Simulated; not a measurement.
Abstraction of Cl: GeH(CH3)Cl2 + C4H9 → GeH(CH3)Cl + C4H9Cl

Gas-phase species: GeH(CH3)Cl2, singlet; C4H9 (1-butyl radical) `[CH2]CCC`, doublet; GeH(CH3)Cl, doublet; C4H9Cl (1-chlorobutane) `CCCCCl`, singlet. A radical takes Cl: the energy is the difference in strength between the Ge–Cl bond broken and the C–Cl bond made.

Shapes, held fixed at every level: PBE0-D4/def2-TZVP. Flexible molecules stand in one conformer, not always the lowest. Programs: an electronic-structure code. The zero-point and thermal change to 298 K, harmonic and unscaled (PBE0-D4/def2-TZVP), is +8.3 kJ/mol.

| level | kind | ΔH(298 K) (kJ/mol) | less CCSD/def2-SVP |
| --- | --- | --- | --- |
| MP2/def2-TZVPP | perturbation theory | +62.7 | -4.3 |
| HF/def2-TZVPP | Hartree–Fock | +97.1 | +30.1 |
| B3LYP-D4/def2-TZVPP | global hybrid | +60.4 | -6.6 |
| wB97M-V/def2-TZVPP | range-separated hybrid | +57.5 | -9.5 |
| wB97X-V/def2-TZVPP | range-separated hybrid | +63.9 | -3.1 |
| B2PLYP/def2-TZVPP | double hybrid | +63.8 | -3.2 |
| CCSD/def2-SVP | coupled cluster or CI | +67.0 | 0.0 |

The highest level, CCSD/def2-SVP, gives ΔH(298 K) = +67.0 kJ/mol; the levels span +57.5 to +97.1. The column of differences is taken from that level and isn't an error. No measured value is set beside it here. Open shells run unrestricted. Relativity is left out for Ge. Outer-core shells of Ge are correlated, in sets that cover them unevenly. CCSD/def2-SVP lies outside the range of the other correlated levels here, so it shouldn't be taken on trust.

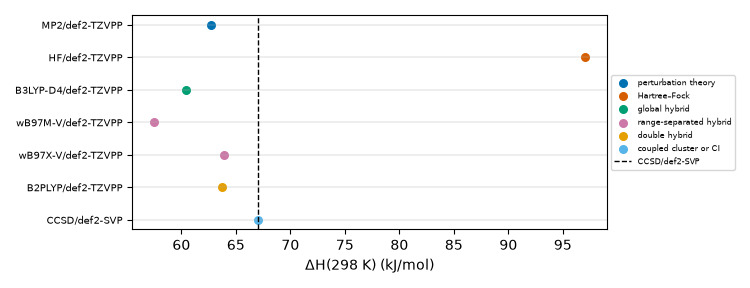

The values of the table, level by level.

Cost: 28 timed runs behind this (inputs of 7 to 14 atoms) took 1.4 s to 2.7 min of wall time each (median 6.5 s), on 4 threads of various AMD EPYC, Arm Neoverse and Intel Xeon processors (where recorded). Of these: B3LYP-D4/def2-TZVPP single point (4 runs), 1.6 to 5.5 s each; PBE0-D4/def2-TZVP vibrational analysis (4 runs), 40 s to 2.7 min each. This isn't a like-for-like benchmark. Some hosts were shared with other jobs. The program was a development build.
